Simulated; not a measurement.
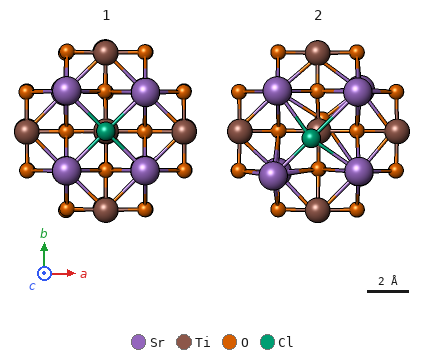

Two geometries of a defect cell of composition Sr8Ti8O23Cl (cell charge −1), drawn at one scale. One is the start of a relaxation, the other its converged end. Style: ball-and-stick. Shown: the atoms within 5.0 Å of the atom that moves most (axes of the cell of the calculation (origin shifted)), along the c axis.

All numbers below come from DFT, PBEsol, PAW, plane waves. (plane-wave cutoff 420 eV; k-point mesh 1 × 1 × 1; mesh shifted by (0.25, 0.25, 0.25); no spin polarisation; atoms relaxed in a fixed cell; force threshold 0.03 eV/Å; at most 80 steps)

Which of the two is the end point?

Structure 2 is the relaxed one. The atoms of the start lie slightly off their symmetric places, so part of the fall in energy undoes that. The largest move is that of an O atom, 0.59 Å along [1 3 0]. Largest moves by element: O 0.59 Å, Cl 0.48 Å, Sr 0.37 Å, Ti 0.30 Å. The cell doesn't change. Near-neighbour distances that change, for instance: O–Sr 2.815 → 3.441 Å, O–Sr 2.757 → 3.269 Å, Cl–Sr 2.747 → 3.247 Å, Sr–Ti 3.349 → 3.846 Å. Among the angles between lasting bonds that change: Ti–O–Ti 177.1° → 140.5°, Ti–Cl–Ti 179.4° → 153.6°, Ti–O–Ti 178.8° → 155.0°. After 11 geometry steps the energy has fallen by 3.922 eV per cell of the calculation. The largest force component goes from 12 to 0.023 eV/Å. Cost: 6.7 s on 1 × NVIDIA GB200 with 8 threads of Arm Neoverse-V2, peak memory 1.7 GiB.

Limits of the set-up: the periodic images lie only 7.8 Å apart, so the values are limited by the cell's size; the cell is charged, on a uniform background, and energies carry no finite-size correction.
